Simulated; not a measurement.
**PtSe2/PtSe2 (1T bilayer): band edges against the vacuum level**

Wanted: ionisation potential and electron affinity of PtSe2/PtSe2 (1T bilayer) from density functionals and G0W0.

Calculated with an electronic-structure code; density functionals and G0W0, plane waves, PAW, Coulomb interaction cut off across the vacuum.

## 1. Set-up

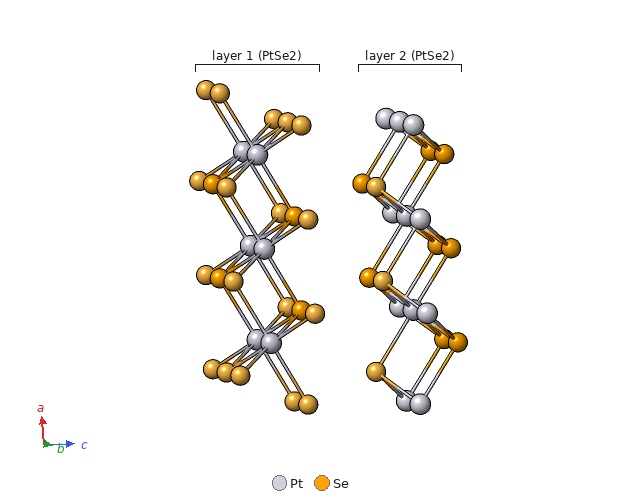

Start, viewed from the side, with the c axis across the page; platinum light grey, selenium orange. 2×1×1 cells are drawn. Some periodic images of atoms are drawn too.

The cell holds 6 atoms: 2 Pt and 4 Se. Its edges and angles: a = 3.722 Å, b = 3.722 Å, c = 39.000 Å, α = 90.0°, β = 90.0°, γ = 120.0°. Regions: layer 1 (PtSe2), 3 atoms (1 Pt and 2 Se); layer 2 (PtSe2), 3 atoms (1 Pt and 2 Se). Vacuum lies along c.

The structure was relaxed with PBE-D3(BJ). The runs that relaxed it are not among those shown. Spin-orbit coupling is left out unless a step names it. The default PAW set here is soft_2. Its files were made with PBE. The Coulomb interaction is cut off across the vacuum.

## 2. PBE, 6×6×1 mesh

Levels along a band path, at the cheap level, show where the edges lie and whether the meshes to come will hold them.

This step: DFT, PBE, plane waves, PAW.

input.yaml reads:

```yaml
crystal:
  lattice:
    - [3.7215305215, 0.0, 0.0]
    - [-1.8607652608, 3.2229399726, 0.0]
    - [0.0, 0.0, 39.0]
  atoms:
    - { symbol: Pt, position: [0.0, 0.0, 0.4328472593] }
    - { symbol: Se, position: [0.3333333333, 0.6666666667, 0.4662618763] }
    - { symbol: Se, position: [0.6666666667, 0.3333333333, 0.3989629108] }
    - { symbol: Pt, position: [0.3333333333, 0.6666666667, 0.5671668297] }
    - { symbol: Se, position: [0.0, 0.0, 0.6010370892] }
    - { symbol: Se, position: [0.6666666667, 0.3333333333, 0.5335458039] }
  periodic: [true, true, false]
kpoints:
  mp_grid: { grid: [6, 6, 1] }
  band_path:
    path:
      - [0, 0, 0]
      - [0.5, 0, 0]
      - [0.3333333333333, 0.3333333333333, 0]
      - [0, 0, 0]
    npoints: 10
hamiltonian:
  xc: pbe
scf:
  occupations: { method: fermi_dirac, width: 0.02 }
  n_extra_bands: 6
output:
  eigenvalues: true
  write_density: true
  write_potential: true
  elf: true
  volumetric_format: npy
```

On the command line:

```sh
> dft run input.yaml --threads 8 --pin off --max-ram 17510MiB --backend cpu --events-out ev --progress --plain --runs-dir out
```

Numbers of over 12 decimals in the logs are rounded to 6 here.

Log:

```text
scf.n_extra_bands = 6 over 50 filled bands (N_el = 100.0): the run solves 56 bands
Engine: dft, aarch64-unknown-linux-gnu
Pseudopotentials: kind: paw
Pseudopotential: Pt, paw, valence charge 18, recommended cutoff 420 eV (normal), Pt.paw
Pseudopotential: Se, paw, valence charge 16, recommended cutoff 420 eV (normal), Se.paw
Functional definition: PBE
  parameter kappa = 0.804
  parameter beta = 0.066725
  exchange = pbe_x(kappa = kappa, mu = beta*pi^2/3)
  correlation = pbe_c(beta = beta)
Crystal: 6 atoms, lattice volume = 467.777 Å³
Basis set: ecut = 420 eV, 9215 PW (Γ)
Bands: 56, of which v1, the nominal top of the filled ones, is band 50 counted from 1 (49 counted from 0)
Symmetry: 6 space group operations
Space group: P3m1 (ITA 156), of the structure as read, at distance tolerance 7.8e-5 Å
k-points: 7 of 36 (time reversal used)
Non-local potential: Pt, projectors of the file, l = 0: 3, l = 1: 2, l = 2: 2, l = 3: 1
Non-local potential: Se, projectors of the file, l = 0: 2, l = 1: 2, l = 2: 3, l = 3: 1
PAW form: soft (Blöchl's): semilocal exchange-correlation on the pseudo side does not see the compensation charge
PAW one-centre angular grid: Pt, 590 points (default); XC on 64 Gauss nodes
PAW one-centre angular grid: Se, 590 points (default); XC on 64 Gauss nodes
Initial density: superposition of atomic densities (neutral atoms: chi_scale 0, normalization atom), corrected by the library's trained network
Initial wavefunctions: pseudopotential atomic-orbital guess
Functional: x = pbe(κ = 0.804, μ = 0.219515), c = pbe(β = 0.066725)
SCF iter   1: F=—  HF=-46924.644596 eV  |F-HF|=—  |Δ(HF+E_count)|=         —  Δρ=1.60e-3  dr2=2.84e-2  ethr=1.77e-3  ⟨swp⟩=13.4  Hψ=2289  notcnv=0
preconditioner: auto → Resta (q_TF=auto, 2.110 Å⁻¹)  ε∞=3.0  [insulator: Δε(μ)=0.892 eV  Ē_g=8.021 eV  σ=0.020 eV  W_gap=1.00  n_scr=92 (ndim 8)  ℏωp=11.4 eV  f_vac=0.715  D(μ)=0.00/eV (n_scr^D=0)  ε∞_Penn≈3.0  vacuum switching on, ρ_ref=4.7e-3 e/Å³]
SCF iter   2: F=—  HF=-46924.644555 eV  |F-HF|=—  |Δ(HF+E_count)|=   4.08e-5  Δρ=1.25e-3  dr2=8.27e-2  ethr=2.84e-5  ⟨swp⟩=4.1  Hψ=891  notcnv=0  defer=10
SCF iter   3: F=—  HF=-46924.641007 eV  |F-HF|=—  |Δ(HF+E_count)|=   3.55e-3  Δρ=6.57e-4  dr2=1.63e-2  ethr=2.84e-5  ⟨swp⟩=3.7  Hψ=581  notcnv=0  defer=10
SCF iter   4: F=—  HF=-46924.640428 eV  |F-HF|=—  |Δ(HF+E_count)|=   5.78e-4  Δρ=3.72e-4  dr2=8.53e-4  ethr=1.63e-5  ⟨swp⟩=2.1  Hψ=571  notcnv=0  defer=10
SCF iter   5: F=—  HF=-46924.640529 eV  |F-HF|=—  |Δ(HF+E_count)|=   1.01e-4  Δρ=1.37e-4  dr2=2.47e-4  ethr=8.53e-7  ⟨swp⟩=2.9  Hψ=598  notcnv=0  defer=10
SCF iter   6: F=—  HF=-46924.640546 eV  |F-HF|=—  |Δ(HF+E_count)|=   1.68e-5  Δρ=5.64e-5  dr2=3.70e-5  ethr=2.47e-7  ⟨swp⟩=2.9  Hψ=566  notcnv=0  defer=10
SCF iter   7: F=—  HF=-46924.640661 eV  |F-HF|=—  |Δ(HF+E_count)|=   1.15e-4  Δρ=2.90e-5  dr2=4.32e-6  ethr=3.70e-8  ⟨swp⟩=2.7  Hψ=562  notcnv=0  defer=10
SCF iter   8: F=—  HF=-46924.640665 eV  |F-HF|=—  |Δ(HF+E_count)|=   4.51e-6  Δρ=1.25e-5  dr2=1.29e-6  ethr=4.32e-9  ⟨swp⟩=3.0  Hψ=675  notcnv=0  defer=10
SCF iter   9: F=—  HF=-46924.640666 eV  |F-HF|=—  |Δ(HF+E_count)|=   7.46e-7  Δρ=5.40e-6  dr2=1.97e-7  ethr=1.29e-9  ⟨swp⟩=3.0  Hψ=579  notcnv=0  defer=10
SCF iter  10: F=-46924.640666 eV  HF=-46924.640666 eV  |F-HF|=3.67e-8  |Δ(HF+E_count)|=   2.31e-7  Δρ=1.76e-6  dr2=1.36e-8  ethr=1.00e-10  ⟨swp⟩=13.0  Hψ=1189  notcnv=0
SCF 1 converged in 10 iterations: F = -46924.640666 eV  dr2 = 1.36e-8
[...]
NSCF: frozen V_eff on 31 k-points
WARN: The output density's exchange-correlation potential varies sharply where the density is thin. Do not read a vacuum level from v_tot or v_xc, or from such a field of the output density. On a cell that repeats whose density bears no net charge and no dipole along the vacuum's axis use v_es (v_loc + v_h of the components); under efield.dipole_correction with no amplitude use v_es + v_field, which holds any externa [...]
SCF converged after 10 iterations
Free energy (F): -46924.640666 eV
Harris-Foulkes:  -46924.640666 eV  (|F-HF|=3.67e-8)
Internal energy: -46924.640666 eV  (E = F + TS)
E sigma→0 (E₀):  -46924.640666 eV
Fermi energy:    -4.721363 eV
--- Per-component energies (eV) ---
  E_band       = -3699.423987
  E_kinetic    = 1747.617334
  E_local      = -500886.989150  (includes V_loc(G=0)·N_el)
  E_nonlocal   = -1981.435549
  E_hartree    = 249062.945712
  E_xc         = -940.262715
  E_vxc        = -998.246246  (∫ρ·V_xc dr)
  E_paw        = -26555.576918  (= ΣΔE_a)
  E_vpaw       = 293.743049  (= ΣTr[D̂ρ^β])
  E_aug_tail   = -0.001952  (compensation charges beyond the density's cutoff)
  E_ewald      = 232629.062573
  E_smearing   = -0.000000  (= −TS)
  E_closure    = -0.000000  (closes the sum)
  Σ components = -46924.640666   (vs F -46924.640666, Δ=0.00e0)
--- Band table (eV; the first three rows and the last of 7) ---
  k-point 0: bands = [... 46 lower, -5.8947, -5.6521, -5.6521, -5.2807, -2.9323, -2.9323, -2.6342, -2.6342, ... 2 higher]
  k-point 1: bands = [... 46 lower, -5.9731, -5.8557, -5.6989, -5.1622, -4.0495, -3.7266, -3.2893, -2.8974, ... 2 higher]
  k-point 2: bands = [... 46 lower, -6.7248, -6.4762, -6.4541, -6.0537, -4.1697, -3.4042, -3.3954, -2.8880, ... 2 higher]
  k-point 6: bands = [... 46 lower, -6.9152, -6.7134, -6.5378, -6.5266, -4.3020, -3.9970, -3.8878, -3.3527, ... 2 higher]
```

Elapsed: 7.3 s, on 8 threads of Arm Neoverse V2, shared host; peak memory 1.6 GiB.

Numbers from this step:

```yaml
filled_bands: 50
gap: 0.4415 eV
valence_top_at: k = (0.067, 0.067, 0.000)
conduction_bottom_at: k = (0.250, 0.000, 0.000)
least_direct_gap: 1.077 eV
cell_height: 39.00 Å
thickness_between_outer_atoms: 7.881 Å
ionisation_potential_top_face: 4.901 eV
electron_affinity_top_face: 4.460 eV
```

The gap is indirect, with the least direct gap 0.64 eV higher.

The planar mean of the electrostatic potential energy by height above the sheet's middle:

```
height above the sheet's middle (Å)  planar mean of the electrostatic potential energy (eV)
                                -10                                                  0.0482
                                 -8                                                  0.0477
                                 -6                                                 -0.0641
                                 -4                                                   -8.38
                                 -2                                                   -13.9
                                  0                                                   -1.86
                                  2                                                   -13.9
                                  4                                                   -8.47
                                  6                                                  -0.160
                                  8                                                 -0.0486
                                 10                                                 -0.0482
```

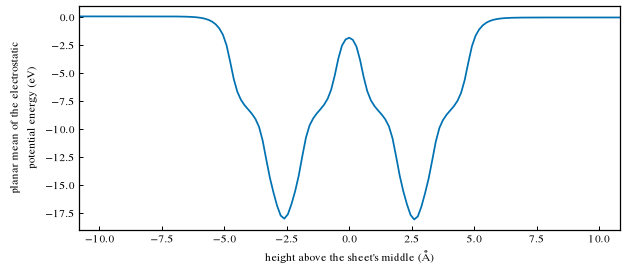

Planar mean of the electrostatic potential energy against height above the sheet's middle.

## 3. HSE06, 6×6×1 mesh

HSE06 mixes in a quarter of exact exchange at short range. Exchange couples all pairs of k points, which makes a full band path dear, so levels are read on the mesh and at chosen points.

This step: DFT, HSE06, plane waves, PAW.

input.yaml: that of step 2 with these lines changed.

```diff
@@ -17,11 +17,13 @@
     path:
-      - [0, 0, 0]
-      - [0.5, 0, 0]
-      - [0.3333333333333, 0.3333333333333, 0]
-      - [0, 0, 0]
-    npoints: 10
+      - [0.0, 0.0, 0.0]
+      - [0.5, 0.0, 0.0]
+      - [0.3333333333, 0.3333333333, 0.0]
+      - [0.0666666667, 0.0666666667, 0.0]
+      - [0.25, 0.0, 0.0]
+      - [0.2, 0.0, 0.0]
+    npoints: 1
 hamiltonian:
-  xc: pbe
+  xc: hse06
 scf:
-  occupations: { method: fermi_dirac, width: 0.02 }
+  occupations: { method: fixed }
   n_extra_bands: 6
```

Log:

```text
[...]
davidson cushion auto → on  (no smearing: the cushion is to keep the highest requested band from converging to the state above it; pin scf.eigensolver.cushion to override)
Crystal: 6 atoms, lattice volume = 467.777 Å³
Basis set: ecut = 420 eV, 9215 PW (Γ)
Bands: 56, of which v1, the nominal top of the filled ones, is band 50 counted from 1 (49 counted from 0)
[... 1 set-up line left out ...]
[...]
k-points: 7 of 36 (time reversal used)
[...]
SCF iter   1: F=—  HF=-46924.655107 eV  |F-HF|=—  |Δ(HF+E_count)|=         —  Δρ=2.87e-3  dr2=6.26e-2  ethr=1.77e-3  ⟨swp⟩=13.0  Hψ=1748  notcnv=0
[...]
SCF iter   6: F=—  HF=-46924.649393 eV  |F-HF|=—  |Δ(HF+E_count)|=   4.90e-3  Δρ=2.23e-4  dr2=2.97e-4  ethr=3.27e-7  ⟨swp⟩=5.0  Hψ=1999  notcnv=0
[...]
NSCF: frozen V_eff on 6 k-points
[...]
hybrid SCF converged: 2 outer / 16 inner (+7 warm-up), last move |dexx| = 7.92e-6 eV, tail = 3.47e-7 eV
Stability not checked: this state was not tested for a lower state beside it, because the functional holds exact exchange (a hybrid, or Hartree-Fock), whose exchange loop this test does not read (fock_operator; see scf.lower_state_search)
Free energy (F): -46935.111878 eV
Frozen-core exchange: fock
[...]
Internal energy: -46935.111878 eV  (E = F + TS)
E sigma→0 (E₀):  -46935.111878 eV
Fermi energy:    -5.585140 eV
[...]
--- Band table (eV; the first three rows and the last of 7) ---
  k-point 0: bands = [... 46 lower, -6.3704, -6.0984, -6.0984, -5.6147, -2.7800, -2.7800, -2.4354, -2.4354, ... 2 higher]
  k-point 1: bands = [... 46 lower, -6.5519, -6.4387, -6.2384, -5.5851, -3.9782, -3.6211, -3.1314, -2.6866, ... 2 higher]
  k-point 2: bands = [... 46 lower, -7.4670, -7.1449, -7.0994, -6.6653, -4.0653, -3.2328, -3.2292, -2.6530, ... 2 higher]
  k-point 6: bands = [... 46 lower, -7.9140, -7.6681, -7.4208, -7.4019, -4.1817, -3.8551, -3.7108, -3.1361, ... 2 higher]
  the weakly bound empty levels are not read free of the cell's end (exact_exchange)
```

It took 2.5 min on 8 threads; peak memory 8.2 GiB; 18 min of CPU time.

Numbers from this step:

- gap: 0.9128 eV
- valence top at: k = (0.067, 0.067, 0.000)
- conduction bottom at: k = (0.250, 0.000, 0.000)
- least direct gap: 1.593 eV
- cell height: 39.00 Å
- thickness between outer atoms: 7.881 Å
- ionisation potential (top face): 5.281 eV
- electron affinity (top face): 4.368 eV
- exact-exchange fraction: 0.25

The gap stands +0.47 eV against PBE.

## 4. G0W0@PBE, 328 bands, 6×6×1 mesh

G0W0 replaces the xc potential by the self-energy, built once from these orbitals. Only a window of levels is corrected, while the sums run over the empty bands that the input names.

This step: G0W0 on PBE, plane waves, PAW.

input.yaml: that of step 3 with these lines changed.

```diff
@@ -15,21 +15,11 @@
   mp_grid: { grid: [6, 6, 1] }
-  band_path:
-    path:
-      - [0.0, 0.0, 0.0]
-      - [0.5, 0.0, 0.0]
-      - [0.3333333333, 0.3333333333, 0.0]
-      - [0.0666666667, 0.0666666667, 0.0]
-      - [0.25, 0.0, 0.0]
-      - [0.2, 0.0, 0.0]
-    npoints: 1
 hamiltonian:
-  xc: hse06
+  xc: pbe
 scf:
   occupations: { method: fixed }
-  n_extra_bands: 6
-output:
-  eigenvalues: true
-  write_density: true
-  write_potential: true
-  elf: true
-  volumetric_format: npy
+gw:
+  n_empty_bands: 278
+  ecut_chi: 41
+  qp_bands: [v2, c2]
+  qp_kpoints: band_edges
+  screening: { model: contour_deformation }
```

Log:

```text
[...]
Crystal: 6 atoms, lattice volume = 467.777 Å³
Basis set: ecut = 420 eV, 9215 PW (Γ)
Bands: 60, of which v1, the nominal top of the filled ones, is band 50 counted from 1 (49 counted from 0)
[... 1 set-up line left out ...]
[...]
k-points: 7 of 36 (time reversal used)
[...]
1    52     -3.7266   -16.0566    -2.3864   -19.0826  0.7226    -3.0662    -3.0870  root
[...]
6    49     -6.5378   -24.5292     3.4848   -21.0796  0.7010    -6.5027    -6.5025  root
     6    50     -6.5266   -24.6001     3.5345   -21.0958  0.6962    -6.4964    -6.4964  root
     6    51     -4.3020   -16.6256    -2.4983   -19.7841  0.7236    -3.6213    -3.6419  root
     6    52     -3.9971   -15.9019    -2.7359   -19.2841  0.7175    -3.3261    -3.3508  root
[key lines of the parts left out:]
SCF converged after 10 iterations
Free energy (F): -46924.640666 eV
Fermi energy:    -5.162283 eV
```

Run time: 1.7 min. Hardware: 8 threads; peak memory 6 GiB.

Numbers from this step:

```
bands summed                                 : 328
plane waves in the screening matrix          : 239
G0W0 gap on the mesh                         : 1.353 eV
k of the valence top                         : 0, 0.1667, 0
k of the conduction bottom                   : 0.3333, 0.3333, 0
starting gap on the mesh                     : 0.8602 eV
least direct G0W0 gap on the computed points : 1.564 eV
```

The gap on the mesh goes from 0.86 eV to 1.35 eV, a correction of +0.49 eV. Between the two edge states, bare exchange in place of the xc potential would open the gap by 4.49 eV, and correlation takes back 3.99 eV. The start differs from the 0.44 eV found before because this mesh misses an edge.

## 5. G0W0@PBE, 739 bands, 6×6×1 mesh

Bands and screening cutoff are moved together, since each hides the error of the other.

input.yaml: that of step 4 with these lines changed.

```diff
@@ -19,5 +19,6 @@
   occupations: { method: fixed }
+  convergence: { dr2_threshold: 1.0e-10 }
 gw:
-  n_empty_bands: 278
-  ecut_chi: 41
+  n_empty_bands: 689
+  ecut_chi: 75.0
   qp_bands: [v2, c2]
```

Log:

```text
[...]
Crystal: 6 atoms, lattice volume = 467.777 Å³
Basis set: ecut = 420 eV, 9215 PW (Γ)
Bands: 60, of which v1, the nominal top of the filled ones, is band 50 counted from 1 (49 counted from 0)
[... 1 set-up line left out ...]
[...]
k-points: 7 of 36 (time reversal used)
[...]
1    52     -3.7267   -16.0566    -2.6552   -19.0826  0.7171    -3.3487    -3.3559  root
[...]
6    49     -6.5379   -24.5291     3.2295   -21.0795  0.6953    -6.7604    -6.7579  root
     6    50     -6.5267   -24.6000     3.2799   -21.0958  0.6910    -6.7535    -6.7510  root
     6    51     -4.3021   -16.6256    -2.7485   -19.7841  0.7187    -3.8855    -3.8921  root
     6    52     -3.9971   -15.9020    -2.9907   -19.2842  0.7124    -3.5986    -3.6057  root
[key lines of the parts left out:]
SCF converged after 15 iterations
Free energy (F): -46924.640666 eV
Fermi energy:    -5.162324 eV
```

The job ended after 11 min (8 threads; peak memory 14 GiB; 86 min of CPU time).

This step gave:

```yaml
bands_summed: 739
plane_waves_in_the_screening_matrix: 721
g0w0_gap_on_the_mesh: 1.414 eV
k_of_the_valence_top: 0, 0.1667, 0
k_of_the_conduction_bottom: 0.3333, 0.3333, 0
starting_gap_on_the_mesh: 0.8602 eV
least_direct_g0w0_gap_on_the_computed_points: 1.615 eV
```

Against the run with 6×6×1 mesh, 278 empty bands, screening to 41 eV, the gap moves by +0.06 eV.

## 6. Edges on one scale

Energies in eV below the vacuum level of the top face. Times are wall times on 8 threads of Arm Neoverse V2, shared host, good to a factor of about two.

```
              level   mesh  ionisation potential  electron affinity  difference     time
                PBE  6×6×1                  4.90               4.46        0.44    7.3 s
              HSE06  6×6×1                  5.28               4.37        0.91  2.5 min
G0W0@PBE, 328 bands  6×6×1                  4.95               3.59        1.35  1.7 min
G0W0@PBE, 739 bands  6×6×1                  5.26               3.84        1.41   11 min
```

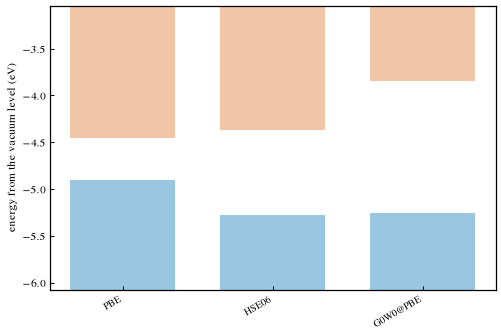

Valence (lower) and conduction (upper) bands against the vacuum level.

## 7. Outcome

| Quantity | Value |
| --- | --- |
| PBE | IP 4.90 eV, EA 4.46 eV |
| HSE06 | IP 5.28 eV, EA 4.37 eV |
| G0W0@PBE, 739 bands (short of the band limit) | IP 5.26 eV, EA 3.84 eV |
| estimated G0W0 limit | IP 5.51 eV, EA 4.04 eV |
| known limits | not at the basis limit; coarse mesh for a sheet; no spin polarisation; d states lean on the start; no spin-orbit coupling |

From 328 to 739 bands the ionisation potential grows by +0.31 eV while the gap changes by +0.06 eV. A line in one over the bands estimates limits of 5.51 eV and 4.04 eV. The sheet has a dipole: the vacuum levels of its two faces differ (by 0.10 eV in one of the runs), so the bottom face's values shift. The 6×6×1 mesh misses a band edge: over a band path and the mesh of a run apart the PBE gap is 0.44 eV, so the G0W0 gap over the zone may lie about 0.42 eV below its value on the mesh. Absolute G0W0 levels, the valence edge above all, usually converge more slowly with bands than the gap, and all values hold for this one mesh. The mesh in the plane is coarse for a sheet; gap and any exciton binding can still move on denser ones. The runs have no spin polarisation. For a closed low-spin shell that is the natural state; where a d or f shell is open it is a constraint, and the gap is then not the crystal's own. With d states at the gap, one-shot GW leans hard on its start. The many-body steps are scalar-relativistic: spin-orbit coupling is not in them.

[Paths, hosts, dates, memory and timing lines, banners, echoed tables and standing remarks are left out of the program output.]

[Logs are printed without paths, hosts, clocks, repeated set-up lines and the standing remarks that a program may print on its own settings, such as how far it seeks lower states.]

[Runs of the session that timed out or met a known fault of the program may be left out.]

[Cells called generated may have been cut or substituted from an entry of the Crystallography Open Database or the Materials Project.]

[Hosts, paths, dates, database ids (printed as entryN), source tags and the programs' standing remarks are cut or masked in the printed files.]
